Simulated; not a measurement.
# ZrWN2 (ZrN-WN rocksalt ordered along 111): lattice stability ahead of a resistivity run

The plan: relax ZrWN2 (ZrN-WN rocksalt ordered along 111), check its phonons, and, if the lattice is stable, compute its Eliashberg function and ρ(T).

Program: an electronic-structure code. Level of theory: DFT LDA, scalar-relativistic, plane waves, PAW. Results are calculated unless marked as measured.

The structure was built from a prototype and need not be the compound's stable phase.

## (1) Starting point

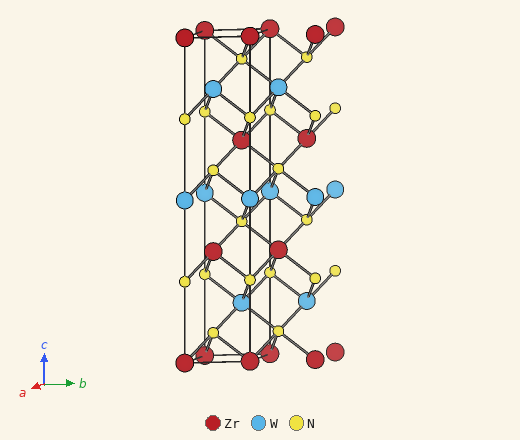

The starting structure, seen slightly off an axis (zirconium red, tungsten blue, nitrogen yellow). 1×2×1 cells are drawn. This picture shows the conventional cell, with its axes. Bonds to atoms that aren't drawn are left out. Some periodic images of atoms are drawn too.

As a file:

```cif
data_structure
_symmetry_space_group_name_H-M 'R-3m:H'
_symmetry_Int_Tables_number 166
_cell_length_a 3.1396
_cell_length_b 3.1396
_cell_length_c 15.3806
_cell_angle_alpha 90.000
_cell_angle_beta 90.000
_cell_angle_gamma 120.000
_cell_volume 131.29
loop_
_atom_site_label
_atom_site_type_symbol
_atom_site_symmetry_multiplicity
_atom_site_Wyckoff_symbol
_atom_site_fract_x
_atom_site_fract_y
_atom_site_fract_z
_atom_site_occupancy
Zr1 Zr 3 a 0.00000 0.00000 0.00000 1
W1 W 3 b 0.66667 0.33333 0.83333 1
N1 N 6 c 0.33333 0.66667 0.91667 1
```

## (2) Rough relaxation

The start is far from rest, so a relaxation with loose thresholds does the first part.

Contents of input.yaml:

```yaml
crystal:
  lattice:
    - [4.44, 2.22, 2.22]
    - [2.22, 4.44, 2.22]
    - [2.22, 2.22, 4.44]
  atoms:
    - { symbol: Zr, position: [0.0, 0.0, 0.0] }
    - { symbol: W, position: [0.5, 0.5, 0.5] }
    - { symbol: "N", position: [0.25, 0.25, 0.25] }
    - { symbol: "N", position: [0.75, 0.75, 0.75] }
kpoints:
  mp_grid: { grid: [9, 9, 9] }
hamiltonian:
  xc: lda
scf:
  occupations: { method: gaussian, width: 0.1 }
output:
  forces: true
  stress: true
  eigenvalues: true
relax:
  adjacent_minimum: "off"
  f_tol: 0.05
  max_steps: 80
  cell: { stress_tol: 0.5 }
```

On the command line:

```bash
> dft run input.yaml --threads 4 --pin off --max-ram 16384MiB --backend cpu --events-out ev --progress --plain --runs-dir out
```

Numbers of over 12 decimals in the logs are rounded to 6 here.

The log of the run:

```text
The last accepted step is kept in <dir> (removed where the run ends without a failure and the disk answers)
basis.fft_grid_basis auto: the FFT boxes are laid along the combinations [[1, 0, -1], [0, 1, -1], [0, 0, 1]] of the cell's own vectors, 3.140, 3.140 and 5.438 Å long. The dense box has 24×24×40 points. Along the cell's own vectors, as sized, it would have 40×40×40, 2.78 times as many. Of the 12 symmetry operations that the crystal satisfies within crystal.symmetry.tolerance (time reversal apart; of a slab, those that [...]
Engine: dft, aarch64-unknown-linux-gnu
Pseudopotentials: kind: paw
Pseudopotential: Zr, paw, valence charge 12, recommended cutoff 420 eV (normal), Zr.paw
Pseudopotential: W, paw, valence charge 14, recommended cutoff 420 eV (normal), W.paw
Pseudopotential: N, paw, valence charge 5, recommended cutoff 420 eV (normal), N.paw
Functional definition: SPW92
  exchange = slater_x
  correlation = pw_c
Crystal: 4 atoms, lattice volume = 43.764 Å³
Basis set: ecut = 420 eV, 845 PW (Γ), FFT grids on a1−a3, a2−a3, a3
Bands: 22, of which v1, the nominal top of the filled ones, is band 18 counted from 1 (17 counted from 0)
Symmetry: 12 space group operations
Space group: R-3m (ITA 166), of the structure as read, at distance tolerance 3.5e-5 Å
k-points: 85 of 729
Non-local potential: Zr, projectors of the file, l = 0: 3, l = 1: 2, l = 2: 2, l = 3: 2
Non-local potential: W, projectors of the file, l = 0: 3, l = 1: 2, l = 2: 2, l = 3: 1
Non-local potential: N, projectors of the file, l = 0: 2, l = 1: 2, l = 2: 1
PAW form: soft (Blöchl's): semilocal exchange-correlation on the pseudo side does not see the compensation charge
PAW frozen core: Zr, regenerated for the run's functional, and the local potential with it (the file was generated under x = pbe(κ = 0.804, μ = 0.219515), c = pbe(β = 0.066725))
PAW frozen core: W, regenerated for the run's functional, and the local potential with it (the file was generated under x = pbe(κ = 0.804, μ = 0.219515), c = pbe(β = 0.066725))
PAW frozen core: N, regenerated for the run's functional, and the local potential with it (the file was generated under x = pbe(κ = 0.804, μ = 0.219515), c = pbe(β = 0.066725))
PAW one-centre angular grid: Zr, 590 points (default); XC on 64 Gauss nodes
PAW one-centre angular grid: W, 590 points (default); XC on 64 Gauss nodes
PAW one-centre angular grid: N, 110 points (default); XC on 64 Gauss nodes
Initial density: superposition of atomic densities (neutral atoms: chi_scale 0, normalization atom), corrected by the library's trained network
Initial wavefunctions: pseudopotential atomic-orbital guess
Functional: x = slater, c = lda
SCF iter   1: F=—  HF=-14959.152434 eV  |F-HF|=—  |Δ(HF+E_count)|=         —  Δρ=1.12e-2  dr2=7.67e-2  ethr=1.77e-3  ⟨swp⟩=5.1  Hψ=8473  notcnv=0
preconditioner: auto → Kerker (q_TF=auto, 2.641 Å⁻¹)  [metal: Δε(μ)=0.006 eV  Ē_g=13.751 eV  σ=0.100 eV  W_gap=0.03  n_scr=16 (ndim 8)  ℏωp=28.6 eV  f_vac=0.000  D(μ)=1.79/eV (n_scr^D=16)]
SCF iter   2: F=—  HF=-14959.141593 eV  |F-HF|=—  |Δ(HF+E_count)|=   1.08e-2  Δρ=5.04e-3  dr2=1.64e-2  ethr=2.13e-4  ⟨swp⟩=1.0  Hψ=2550  notcnv=0
SCF iter   3: F=—  HF=-14959.138822 eV  |F-HF|=—  |Δ(HF+E_count)|=   2.77e-3  Δρ=1.03e-3  dr2=7.37e-4  ethr=4.55e-5  ⟨swp⟩=2.1  Hψ=2258  notcnv=0
SCF iter   4: F=—  HF=-14959.138663 eV  |F-HF|=—  |Δ(HF+E_count)|=   1.59e-4  Δρ=1.94e-4  dr2=1.63e-5  ethr=2.05e-6  ⟨swp⟩=2.1  Hψ=2392  notcnv=0
SCF iter   5: F=—  HF=-14959.138658 eV  |F-HF|=—  |Δ(HF+E_count)|=   4.67e-6  Δρ=3.93e-5  dr2=8.84e-7  ethr=4.54e-8  ⟨swp⟩=2.0  Hψ=2632  notcnv=0
SCF iter   6: F=-14959.138658 eV  HF=-14959.138658 eV  |F-HF|=9.12e-9  |Δ(HF+E_count)|=   2.27e-7  Δρ=8.04e-6  dr2=2.26e-8  ethr=2.78e-10  ⟨swp⟩=6.2  Hψ=8661  notcnv=0
SCF 1 converged in 6 iterations: F = -14959.138658 eV  dr2 = 2.26e-8
  greatest PAW one-centre occupation: 1.000 electrons in one spin orbital (limit 2), on the W atom at site 1 (counted from 0), in its partial waves of l = 0
relax step   1: F+E_penalty+E_count = -14959.13865773 eV  Δ(F+E_penalty+E_count) = +0.000e0 eV  max|allowed force component| = 5.466e-1 eV/Å  Δτ_max = 0.0000 Å  P = -10.973 GPa  Ω = 43.764 Å³  (6 SCF iters, dr2 threshold 1.00e-7 eV, accepted)
Crystal: 4 atoms, lattice volume = 41.562 Å³
Basis set: ecut = 420 eV, 809 PW (Γ), FFT grids on a1−a3, a2−a3, a3
Initial density: handed on by an earlier stage of this run
Initial wavefunctions: those handed on with the density
iter 1 solved again at ethr=5.95e-4 eV; its pass at ethr=3.10e-3 eV (dr2=2.14e-1 eV) is discarded
SCF iter   1: F=—  HF=-14959.285954 eV  |F-HF|=—  |Δ(HF+E_count)|=         —  Δρ=1.74e-2  dr2=2.16e-1  ethr=5.95e-4  ⟨swp⟩=1.0  Hψ=12570  notcnv=0
preconditioner: auto → Kerker (q_TF=auto, 2.664 Å⁻¹)  [metal: Δε(μ)=0.058 eV  Ē_g=14.198 eV  σ=0.100 eV  W_gap=0.30  n_scr=16 (ndim 8)  ℏωp=29.4 eV  f_vac=0.000  D(μ)=1.45/eV (n_scr^D=14)]
SCF iter   2: F=—  HF=-14959.250395 eV  |F-HF|=—  |Δ(HF+E_count)|=   3.56e-2  Δρ=4.73e-3  dr2=1.32e-2  ethr=5.95e-4  ⟨swp⟩=2.0  Hψ=2790  notcnv=0
SCF iter   3: F=—  HF=-14959.247793 eV  |F-HF|=—  |Δ(HF+E_count)|=   2.60e-3  Δρ=2.55e-3  dr2=3.80e-3  ethr=3.67e-5  ⟨swp⟩=1.6  Hψ=2098  notcnv=0
SCF iter   4: F=—  HF=-14959.246632 eV  |F-HF|=—  |Δ(HF+E_count)|=   1.16e-3  Δρ=7.02e-4  dr2=3.49e-4  ethr=1.06e-5  ⟨swp⟩=2.0  Hψ=2564  notcnv=0
SCF iter   5: F=—  HF=-14959.246562 eV  |F-HF|=—  |Δ(HF+E_count)|=   6.97e-5  Δρ=2.45e-4  dr2=2.63e-5  ethr=9.71e-7  ⟨swp⟩=2.0  Hψ=2613  notcnv=0
SCF iter   6: F=—  HF=-14959.246556 eV  |F-HF|=—  |Δ(HF+E_count)|=   6.23e-6  Δρ=4.52e-5  dr2=8.38e-7  ethr=7.29e-8  ⟨swp⟩=2.0  Hψ=2568  notcnv=0
SCF iter   7: F=-14959.246556 eV  HF=-14959.246556 eV  |F-HF|=1.59e-8  |Δ(HF+E_count)|=   1.48e-7  Δρ=7.49e-6  dr2=2.70e-8  ethr=1.11e-9  ⟨swp⟩=6.0  Hψ=7926  notcnv=0
SCF 2 converged in 7 iterations: F = -14959.246556 eV  dr2 = 2.70e-8
relax step   2: F+E_penalty+E_count = -14959.24655568 eV  Δ(F+E_penalty+E_count) = -1.079e-1 eV  max|allowed force component| = 1.186e-1 eV/Å  Δτ_max = 0.0477 Å  P = +6.097 GPa  Ω = 41.562 Å³  energy of the carried Pulay correction = +8.155e-3 eV  (7 SCF iters, dr2 threshold 4.00e-7 eV, accepted)
Crystal: 4 atoms, lattice volume = 42.191 Å³
Basis set: ecut = 420 eV, 821 PW (Γ), FFT grids on a1−a3, a2−a3, a3
iter 1 solved again at ethr=1.49e-5 eV; its pass at ethr=3.10e-3 eV (dr2=5.35e-3 eV) is discarded
SCF iter   1: F=—  HF=-14959.266685 eV  |F-HF|=—  |Δ(HF+E_count)|=         —  Δρ=3.40e-3  dr2=6.00e-3  ethr=1.49e-5  ⟨swp⟩=1.1  Hψ=11274  notcnv=0
preconditioner: auto → Kerker (q_TF=auto, 2.657 Å⁻¹)  [metal: Δε(μ)=0.021 eV  Ē_g=14.012 eV  σ=0.100 eV  W_gap=0.12  n_scr=16 (ndim 8)  ℏωp=29.1 eV  f_vac=0.000  D(μ)=1.55/eV (n_scr^D=16)]
SCF iter   2: F=—  HF=-14959.265436 eV  |F-HF|=—  |Δ(HF+E_count)|=   1.25e-3  Δρ=1.15e-3  dr2=5.97e-4  ethr=1.49e-5  ⟨swp⟩=2.0  Hψ=2683  notcnv=0
SCF iter   3: F=—  HF=-14959.265285 eV  |F-HF|=—  |Δ(HF+E_count)|=   1.51e-4  Δρ=5.96e-4  dr2=1.90e-4  ethr=1.66e-6  ⟨swp⟩=1.2  Hψ=1928  notcnv=0
SCF iter   4: F=—  HF=-14959.265222 eV  |F-HF|=—  |Δ(HF+E_count)|=   6.25e-5  Δρ=9.61e-5  dr2=2.37e-6  ethr=5.28e-7  ⟨swp⟩=2.1  Hψ=2665  notcnv=0
SCF iter   5: F=-14959.265222 eV  HF=-14959.265222 eV  |F-HF|=1.55e-7  |Δ(HF+E_count)|=   1.77e-7  Δρ=1.95e-5  dr2=2.23e-7  ethr=1.11e-9  ⟨swp⟩=6.4  Hψ=8941  notcnv=0
SCF 3 converged in 5 iterations: F = -14959.265222 eV  dr2 = 2.23e-7
relax step   3: F+E_penalty+E_count = -14959.26522184 eV  Δ(F+E_penalty+E_count) = -1.867e-2 eV  max|allowed force component| = 1.204e-1 eV/Å  Δτ_max = 0.0025 Å  P = +0.578 GPa  Ω = 42.191 Å³  energy of the carried Pulay correction = +5.784e-3 eV  (5 SCF iters, dr2 threshold 4.00e-7 eV, accepted)
[...]
relax step   4: F+E_penalty+E_count = -14959.26802601 eV  Δ(F+E_penalty+E_count) = -2.804e-3 eV  max|allowed force component| = 3.780e-2 eV/Å  Δτ_max = 0.0099 Å  P = -0.019 GPa  Ω = 42.264 Å³  energy of the carried Pulay correction = +5.510e-3 eV  (5 SCF iters, dr2 threshold 4.00e-7 eV, accepted)
Initial wavefunctions: pseudopotential atomic-orbital guess (no wavefunctions were taken with the density)
iter 1 solved again at ethr=6.21e-8 eV; its pass at ethr=3.10e-3 eV (dr2=2.24e-5 eV) is discarded
SCF iter   1: F=—  HF=-14959.263319 eV  |F-HF|=—  |Δ(HF+E_count)|=         —  Δρ=2.28e-4  dr2=3.94e-6  ethr=6.21e-8  ⟨swp⟩=3.0  Hψ=13548  notcnv=0
preconditioner: auto → Kerker (q_TF=auto, 2.656 Å⁻¹)  [metal: Δε(μ)=0.017 eV  Ē_g=14.001 eV  σ=0.100 eV  W_gap=0.10  n_scr=16 (ndim 8)  ℏωp=29.1 eV  f_vac=0.000  D(μ)=1.29/eV (n_scr^D=2)]
SCF iter   2: F=—  HF=-14959.263319 eV  |F-HF|=—  |Δ(HF+E_count)|=   5.47e-7  Δρ=1.15e-4  dr2=9.41e-7  ethr=1.09e-8  ⟨swp⟩=2.0  Hψ=2672  notcnv=0
SCF iter   3: F=—  HF=-14959.263320 eV  |F-HF|=—  |Δ(HF+E_count)|=   2.34e-7  Δρ=3.75e-5  dr2=1.17e-7  ethr=2.61e-9  ⟨swp⟩=1.1  Hψ=1895  notcnv=0
SCF iter   4: F=—  HF=-14959.263320 eV  |F-HF|=—  |Δ(HF+E_count)|=   1.97e-8  Δρ=3.28e-6  dr2=9.44e-9  ethr=3.25e-10  ⟨swp⟩=2.5  Hψ=2718  notcnv=0
SCF iter   5: F=-14959.263320 eV  HF=-14959.263320 eV  |F-HF|=5.78e-10  |Δ(HF+E_count)|=   1.97e-9  Δρ=1.34e-6  dr2=9.50e-10  ethr=1.11e-11  ⟨swp⟩=4.2  Hψ=6161  notcnv=0
SCF 5 converged in 5 iterations: F = -14959.263320 eV  dr2 = 9.50e-10
relax step   5: F+E_penalty+E_count = -14959.26331964 eV  Δ(F+E_penalty+E_count) = +4.706e-3 eV  max|allowed force component| = 3.816e-2 eV/Å  Δτ_max = 0.0000 Å  P = -0.179 GPa  Ω = 42.264 Å³  stress off target by 3.79e-1 GPa  SCF on the basis re-selected at this cell (its energy is not comparable with the rows above)  (5 SCF iters)
basis re-selected at this cell: Δ(F+E_penalty+E_count) = +4.706e-3 eV, ΔP = -0.161 GPa vs the last step (what re-selecting the basis moved, of the pressure what is left beyond the Pulay correction that the steps carried, after the strain that the cell walked since its last selection, with what the two solves' SCF thresholds leave and, on support functions, any second-order correction that the steps lacked; it is no measure of the basis error at this ecutwfc). The dense FFT grid was sized anew with the basis: this SCF ran on 24×24×36 points, the steps before it on 24×24×40, so part of this shift can come from that change (see relax.cell in the input reference). [rest of the remark cut]
SCF converged after 5 iterations
Free energy (F): -14959.263320 eV
Harris-Foulkes:  -14959.263320 eV  (|F-HF|=5.78e-10)
Internal energy: -14959.256851 eV  (E = F + TS)
E sigma→0 (E₀):  -14959.260085 eV
Entropy (-TS):   -0.006469 eV (-1.617 meV/atom)
Fermi energy:    21.011028 eV
--- Per-component energies (eV) ---
  E_band       = -50.381570
  E_kinetic    = 1058.828870
  E_local      = -1297.000815  (includes V_loc(G=0)·N_el)
  E_nonlocal   = 181.906114
  E_hartree    = 423.847434
  E_xc         = -549.636679
  E_vxc        = -588.328687  (∫ρ·V_xc dr)
  E_paw        = -11394.746664  (= ΣΔE_a)
  E_vpaw       = -253.481836  (= ΣTr[D̂ρ^β])
  E_aug_tail   = 0.000142  (compensation charges beyond the density's cutoff)
  E_ewald      = -3383.268895
  E_core_change = 0.813642  (= ΣΔE_core)
  E_smearing   = -0.006469  (= −TS)
  E_closure    = -0.000000  (closes the sum)
  Σ components = -14959.263320   (vs F -14959.263320, Δ=0.00e0)
--- Forces (eV/Å), atoms counted from 1 ---
  atom   1  Zr    -0.00000000    -0.00000000    -0.00000000
  atom   2  W      0.00000000    -0.00000000    -0.00000000
  atom   3  N     -0.03815726    -0.03815726    -0.03815726
  atom   4  N      0.03815726     0.03815726     0.03815726
  max |Σ_I F_I| component: 6.94e-18 eV/Å
--- Stress (GPa, compression-positive) ---
       -0.179491      -0.099723      -0.099723
       -0.099723      -0.179491      -0.099723
       -0.099723      -0.099723      -0.179491
  P = ⅓ Tr σ = -0.1795 GPa (-1.795 kbar)
--- Band table (eV; the first three rows and the last of 85) ---
  k-point 0: bands = [... 14 lower, 17.4716, 17.5992, 18.7400, 18.7400, 19.1710, 21.1614, 21.1614, 22.9596]
  k-point 1: bands = [... 14 lower, 16.8339, 16.9073, 18.8018, 19.5042, 19.8183, 21.5368, 22.0972, 22.8112]
  k-point 2: bands = [... 14 lower, 15.9782, 16.0365, 18.6229, 20.6105, 21.0185, 21.5194, 22.4996, 22.7943]
  k-point 84: bands = [... 14 lower, 15.4267, 15.6818, 18.7814, 19.8041, 20.2913, 21.7552, 22.1045, 22.3894]
--- Relaxed structure (4 steps of the walk, 4 accepted, 1 SCFs on fresh bases) ---
  F+E_penalty+E_count = -14959.26331964 eV   max|allowed force component| = 3.816e-2 eV/Å   (the final SCF, on the basis selected at the relaxed cell)
  cell:  # Å, volume = 42.2643 Å³
    - [4.365127, 2.158878, 2.158878]
    - [2.158878, 4.365127, 2.158878]
    - [2.158878, 2.158878, 4.365127]
  atoms:
    - { symbol: Zr, position: [2.380849365255346e-19, 1.6482803297921404e-19, -6.165789381815086e-19] }
    - { symbol: W, position: [0.5, 0.5, 0.500000] }
    - { symbol: N, position: [0.246087, 0.246087, 0.246087] }
    - { symbol: N, position: [0.753913, 0.753913, 0.753913] }
```

Wall time 8.6 s (4 threads of Arm Neoverse V1, shared host); peak memory 0.41 GiB.

The steps of the relaxation:

| step | energy less that of the first step (eV) | largest force component (eV/Å) | pressure (GPa) | volume (Å³) |
| --- | --- | --- | --- | --- |
| 1 | 0.0000 | 0.5466 | -10.97 | 43.76 |
| 2 | -0.1079 | 0.1186 | 6.10 | 41.56 |
| 3 | -0.1266 | 0.1205 | 0.58 | 42.19 |
| 4 | -0.1294 | 0.0378 | -0.02 | 42.26 |
| 5* | -0.1247 | 0.0382 | -0.18 | 42.26 |

Relaxation steps marked * repeat the geometry before them on a plane-wave basis chosen anew for their cell, so energy and pressure can jump there.

Forces are held to the 12 operations that the run works with; a distortion that breaks them can't arise in this run.

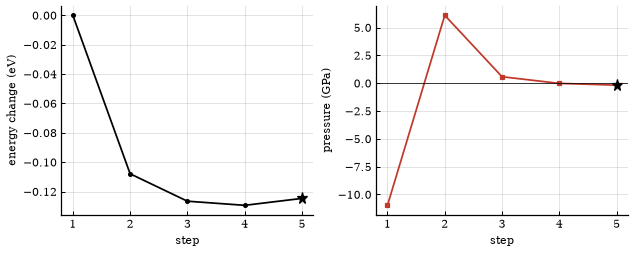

Energy and pressure along the relaxation. Stars mark steps on a basis chosen anew.

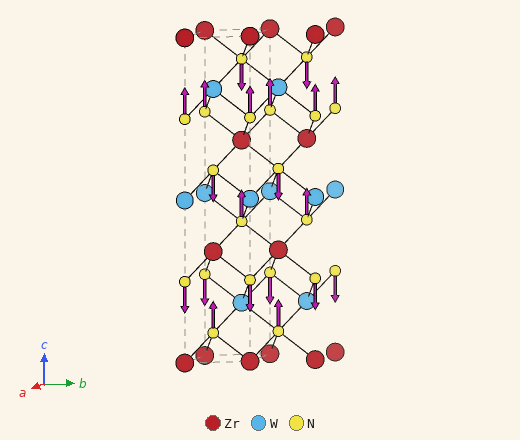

Displacements in the relaxation, exaggerated, measured against the changing cell; the longest in the cell stands for 0.06 Å. Bonds to atoms that aren't drawn are left out. 1×2×1 conventional cells are drawn. Some periodic images of atoms are drawn too.

```csv
"conventional cell, symmetrised",before,after,change
a (Å),3.140,3.120,-0.6 %
b (Å),3.140,3.120,-0.6 %
c (Å),15.381,15.039,-2.2 %
volume (Å³/atom),10.94,10.57,-3.4 %
```

The atoms that moved most (Å, as changes of fractional coordinates times the final cell):

```csv
atom,dx,dy,dz,length
N3,-0.034,-0.034,-0.034,0.059
N4,0.034,0.034,0.034,0.059
```

The relaxed structure:

```
Zr W N
1.0
     4.36513    2.15888    2.15888
     2.15888    4.36513    2.15888
     2.15888    2.15888    4.36513
Zr W N
1 1 2
Direct
  0.00000 0.00000 0.00000
  0.50000 0.50000 0.50000
  0.24609 0.24609 0.24609
  0.75391 0.75391 0.75391
```

This step gave:

- pressure: -0.1795 GPa
- volume per atom: 10.57 Å³
- metallic on mesh: yes
- gap on the k-mesh: 0 eV

The largest force is now 0.038 eV/Å and the largest stress component 0.18 GPa.

## (3) Relaxing cell and atoms

The structure is brought to rest under this functional.

Contents of input.yaml:

```yaml
crystal:
  lattice:
    - [4.3651272756, 2.1588778019, 2.1588778019]
    - [2.1588778019, 4.3651272756, 2.1588778019]
    - [2.1588778019, 2.1588778019, 4.3651272756]
  atoms:
    - { symbol: Zr, position: [0.0, 0.0, 0.0] }
    - { symbol: W, position: [0.5, 0.5, 0.5] }
    - { symbol: "N", position: [0.2460866082, 0.2460866082, 0.2460866082] }
    - { symbol: "N", position: [0.7539133918, 0.7539133918, 0.7539133918] }
kpoints:
  mp_grid: { grid: [12, 12, 12] }
hamiltonian:
  xc: lda
scf:
  occupations: { method: gaussian, width: 0.1 }
output:
  forces: true
  stress: true
  eigenvalues: true
relax:
  adjacent_minimum: "off"
  f_tol: 0.005
  max_steps: 80
  cell: { stress_tol: 0.05 }
```

The log of the run:

```text
[the first part of the log is left out]
  E_aug_tail   = 0.000140  (compensation charges beyond the density's cutoff)
  E_ewald      = -3383.419600
  E_core_change = 0.813642  (= ΣΔE_core)
  E_smearing   = -0.008741  (= −TS)
  E_closure    = 0.000000  (closes the sum)
  Σ components = -14959.257435   (vs F -14959.257435, Δ=0.00e0)
--- Forces (eV/Å), atoms counted from 1 ---
  atom   1  Zr    -0.00000000     0.00000000    -0.00000000
  atom   2  W      0.00000000     0.00000000     0.00000000
[...]
P = ⅓ Tr σ = -0.0199 GPa (-0.199 kbar)
--- Band table (eV; the first three rows and the last of 189) ---
[...]
--- Relaxed structure (3 steps of the walk, 3 accepted, 1 SCFs on fresh bases) ---
[...]
cell:  # Å, volume = 42.2567 Å³
    - [4.360425, 2.152032, 2.152032]
    - [2.152032, 4.360425, 2.152032]
    - [2.152032, 2.152032, 4.360425]
  atoms:
    - { symbol: Zr, position: [0, 0, 0] }
    - { symbol: W, position: [0.500000, 0.500000, 0.5] }
    - { symbol: N, position: [0.246013, 0.246013, 0.246013] }
    - { symbol: N, position: [0.753987, 0.753987, 0.753987] }
```

Elapsed: 14 s, on 4 threads; peak memory 0.48 GiB; 47 s of CPU time.

Relaxation path:

```
step  energy less that of the first step (eV)  largest force component (eV/Å)  pressure (GPa)  volume (Å³)
   1                                   0.0000                          0.0142           -0.10        42.26
   2                                  -0.0002                          0.0008            0.08        42.25
   3                                  -0.0002                          0.0016           -0.02        42.26
   4                                  -0.0002                          0.0016           -0.02        42.26
```

The log counts 1 steps on a newly chosen plane-wave basis, not all of them marked here; energy and pressure can jump at such steps.

```
conventional cell, symmetrised  before   after  change
                         a (Å)   3.120   3.123  +0.1 %
                         b (Å)   3.120   3.123  +0.1 %
                         c (Å)  15.039  15.007  -0.2 %
              volume (Å³/atom)   10.57   10.56  -0.0 %
```

Final coordinates:

```cif
data_structure
_symmetry_space_group_name_H-M 'P 1'
_symmetry_Int_Tables_number 1
_cell_length_a 5.3175
_cell_length_b 5.3175
_cell_length_c 5.3175
_cell_angle_alpha 34.155
_cell_angle_beta 34.155
_cell_angle_gamma 34.155
_cell_volume 42.26
loop_
_atom_site_label
_atom_site_type_symbol
_atom_site_fract_x
_atom_site_fract_y
_atom_site_fract_z
_atom_site_occupancy
Zr1 Zr 0.00000 0.00000 0.00000 1
W2 W 0.50000 0.50000 0.50000 1
N3 N 0.24601 0.24601 0.24601 1
N4 N 0.75399 0.75399 0.75399 1
```

This step gave:

* pressure: -0.01986 GPa
* volume per atom: 10.56 Å³

The largest force is now 0.0016 eV/Å and the largest stress component 0.020 GPa.

(Continued in part 2 of 3.)

[Logs are printed without paths, hosts, clocks, repeated set-up lines and the standing remarks that a program may print on its own settings, such as how far it seeks lower states.]

[Hosts, paths, dates, database ids (printed as entryN), source tags and the programs' standing remarks are cut or masked in the printed files.]
